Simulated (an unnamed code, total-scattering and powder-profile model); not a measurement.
## GaSn3C3N: G(r) from the structure

Space group Pm (no. 6), a = 5.6759 Å, b = 3.4981 Å, c = 6.0185 Å, β = 90.14°.

| site | atom | x | y | z |
| --- | --- | --- | --- | --- |
| 1b | Sn | 0.9981 | 1/2 | 0.8344 |
| 1a | Sn | 0.4970 | 0 | 0.6650 |
| 1a | Sn | 0.9962 | 0 | 0.3251 |
| 1b | Ga | 0.4923 | 1/2 | 0.1601 |
| 1a | N | 0.6133 | 0 | 0.3201 |
| 1a | C | 0.1170 | 0 | 0.6610 |
| 1b | C | 0.6175 | 1/2 | 0.8421 |
| 1b | C | 0.1341 | 1/2 | 0.1676 |

The structure is made up (other elements in a known structure type) and was relaxed with DFT (r2SCAN) in that symmetry; it need not be stable.

G(r) = 4πr[ρ(r) − ρ₀] is calculated in real space: each pair gives a Gaussian of variance (Ui + Uj)(1 − δ₂/r² + Qbroad²r²) and weight bi bj/⟨b⟩², damped by exp(−(Qdamp r)²/2) and cut at Qmax. Settings: neutron weights, Uiso Sn 0.004, Ga 0.0052, N 0.0078, C 0.0071 Å², Qmax 40 Å⁻¹, Qdamp 0.017 Å⁻¹, Qbroad 0.02 Å⁻¹, δ₂ 0 Å², r up to 15.0 Å.

Predict G(r) up to 15 Å.

| maximum (Å) | G (Å⁻²) | heaviest pairs near it |
| --- | --- | --- |
| 2.14 | 4.7 | Sn–C 2.142 to 2.159 Å, 3.3 per Sn on average; Ga–N 2.111 Å, 2 per Ga on average; Sn–N 2.176 Å, 0.7 per Sn on average |
| 3.49 | 9.6 | C–C 3.448 to 3.518 Å, 8 per C on average; N–C 3.363 to 3.595 Å, 10 per N on average; Sn–Sn 3.433 to 3.529 Å, 8.7 per Sn on average |

Weights bi bj/⟨b⟩² an atom pair: Sn–Sn 0.81, Sn–Ga 0.95, Sn–N 1.22, Sn–C 0.87, Ga–Ga 1.11, Ga–N 1.43, Ga–C 1.02, N–N 1.84, N–C 1.30, C–C 0.93.

Maxima of clear prominence from the shortest distance on, r in Å (G in Å⁻²): 2.14 (4.7), 3.49 (9.6), 4.09 (3.9), 4.95 (3.9), 5.37 (1.2), 6.04 (5.3), 6.66 (2.7), 6.99 (0.7), 7.29 (2.7), 7.80 (1.9), 8.30 (1.3), 8.81 (0.9), 9.25 (3.3), 9.94 (2.8), 10.86 (5.0), 11.90 (2.4), 12.20 (1.8), 13.16 (2.3), 13.85 (1.3), 14.76 (2.7).

r in Å, G in Å⁻²: 0.90 -0.8, 1.00 -0.8, 1.10 -0.9, 1.20 -1.0, 1.30 -1.1, 1.40 -1.2, 1.50 -1.3, 1.60 -1.3, 1.70 -1.4, 1.80 -1.4, 1.90 -0.7, 2.00 1.6, 2.10 4.4, 2.20 3.7, 2.30 0.3, 2.40 -1.6, 2.50 -2.1, 2.60 -2.2, 2.70 -2.3, 2.80 -2.4, 2.90 -2.4, 3.00 -2.5, 3.10 -2.4, 3.20 -1.8, 3.30 0.8, 3.40 6.4, 3.50 9.5, 3.60 4.7, 3.70 -0.5, 3.80 -2.3, 3.90 -1.1, 4.00 2.3, 4.10 3.9, 4.20 1.1, 4.30 -2.1, 4.40 -3.5, 4.50 -3.7, 4.60 -3.7, 4.70 -3.0, 4.80 -0.3, 4.90 3.4, 5.00 3.1, 5.10 -0.3, 5.20 -1.5, 5.30 0.4, 5.40 1.1, 5.50 -1.2, 5.60 -2.8, 5.70 -3.2, 5.80 -2.9, 5.90 0.2, 6.00 4.8, 6.10 3.8, 6.20 -0.5, 6.30 -1.1, 6.40 0.2, 6.50 0.6, 6.60 2.1, 6.70 2.3, 6.80 -0.2, 6.90 -0.2, 7.00 0.7, 7.10 -0.1, 7.20 1.3, 7.30 2.7, 7.40 -0.1, 7.50 -3.0, 7.60 -3.1, 7.70 -0.4, 7.80 1.9, 7.90 -0.4, 8.00 -3.4, 8.10 -3.3, 8.20 -0.7, 8.30 1.3, 8.40 0.1, 8.50 -0.6, 8.60 -0.6, 8.70 0.1, 8.80 0.9, 8.90 0.6, 9.00 0.3, 9.10 0.8, 9.20 2.9, 9.30 2.9, 9.40 1.7, 9.50 0.3, 9.60 -2.0, 9.70 -2.2, 9.80 0.3, 9.90 2.5, 10.00 2.3, 10.10 -0.3, 10.20 -3.4, 10.30 -4.3, 10.40 -2.7, 10.50 -1.6, 10.60 -1.4, 10.70 0.8, 10.80 4.2, 10.90 4.7, 11.00 3.1, 11.10 1.8, 11.20 0.0, 11.30 -2.6, 11.40 -4.2, 11.50 -3.4, 11.60 -2.2, 11.70 -1.4, 11.80 0.7

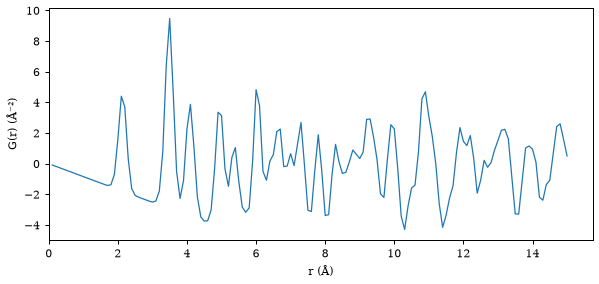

Run time: 2.2 min on 4 threads of Arm Neoverse V1, shared host (unnamed code, cell relaxation, r2SCAN, GaSn3C3N, 8 atoms, k-mesh 5×8×5, cutoff 500 eV).

[A formula made up here can match a known compound.]
